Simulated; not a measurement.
**GdB: one candidate of a structure search**

Where does this trial cell of GdB go when cell and atoms are let free?

Computed with an electronic-structure code (DFT PBE, scalar-relativistic, plane waves, PAW, unless a step's input says otherwise).

## Step 1: The structure to begin with

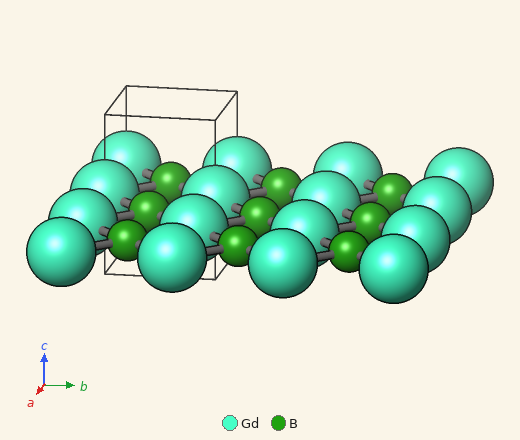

The starting structure, seen slightly off an axis (gadolinium teal, boron green). 3×3×1 cells are drawn. Atoms on the faces are drawn again on the opposite ones.

As a file:

```
Gd B
1.0
     2.33325    0.00000    0.00000
     0.00000    2.33325    0.00000
     0.00000    0.00000    3.40978
Gd B
1 1
Direct
  0.00000 0.00000 0.50000
  0.50000 0.50000 0.50000
```

A structure generator made this guess: random cell by space group and Wyckoff sites (P4/mmm, No. 123). Lengths come from tabulated atomic sizes and are only a guess.

## Step 2: A first look at the guess

File input.yaml:

```yaml
crystal:
  lattice:
    - [2.33325186, 0.0, 0.0]
    - [0.0, 2.33325186, 0.0]
    - [0.0, 0.0, 3.40978386]
  atoms:
    - { symbol: Gd, position: [0.0, 0.0, 0.5], spin: 7.0 }
    - { symbol: B, position: [0.5, 0.5, 0.5] }
basis:
  ecutwfc: 420
kpoints:
  mp_grid: { grid: [8, 8, 6] }
hamiltonian:
  xc: pbe
scf:
  occupations: { method: gaussian, width: 0.1 }
  lower_state_search: "off"
output:
  forces: true
  stress: true
  eigenvalues: true
  populations: true
magnetization:
  spin_polarized: true
```

Launch:

```
$ dft run input.yaml --threads 1 --pin off --max-ram 2560MiB --backend cpu --events-out ev --progress --plain --runs-dir out
```

The program printed (excerpt; [...] marks lines left out):

```text
[...]
SCF converged after 19 iterations
an eigenvalue changed by more than its tolerance at an iteration that met the thresholds in force, so the SCF went on 1 time: the last check found none over its tolerance
Magnetization: 6.1779 μB (13.5889 up, 7.4111 down)
Absolute magnetization: 6.2068 μB (∫|ρ↑−ρ↓|, with the PAW one-centre terms)
Spin contamination: 0.0754 ħ² per cell (⟨S²⟩ above its minimum at these occupations)
Per-site moments (μB) at R_I (Å): [(5.272991394349346, 0.6805665126241266), (0.025523151176469104, 0.6805665126241266)]
Free energy (F): -9467.693516 eV
[...]
E sigma→0 (E₀):  -9467.689119 eV
Entropy (-TS):   -0.008794 eV (-4.397 meV/atom)
[...]
  atom   1  Gd    -0.00000000    -0.00000000     0.00000000
  atom   2  B      0.00000000     0.00000000     0.00000000
[...]
--- Stress (GPa, compression-positive) ---
      502.444871       0.000000       0.000000
        0.000000     502.444871       0.000000
        0.000000       0.000000       8.210160
  P = ⅓ Tr σ = 337.7000 GPa (3377.000 kbar)
--- Band table (eV; the first three rows and the last of 120) ---
  k-point 0 ↑: bands = ["-21.3624", "2.0360", "4.5763", "4.5763", "20.0497", "20.2692", "21.7926", "21.7926", "21.8066", "21.8566", "21.9534", "23.0926", "23.4468", "23.4468", "30.0732", "34.8898", "34.8898", "37.8572"]
[...]
--- Löwdin populations: 2 sites ---
  site symbol       q [e]    m [muB]
     0     Gd     18.3302     6.2487
     1      B      2.5341    -0.0730
  spilling = 0.006464 (of n_electrons = 21.000000)
```

Run time: 6.2 s. Hardware: 1 thread of Intel Xeon at 2.70GHz, shared host; peak memory 0.33 GiB.

Per atom:

```csv
atom,moment in the atom's sphere (μB),Löwdin electrons
Gd1,5.27,18.33
B2,0.03,2.53
```

Read-out: pressure 337.7 GPa, largest force 0.00 eV/Å, gap on this mesh none (metal). A cheap, loose relaxation comes first.

[end of part 1 of 3]
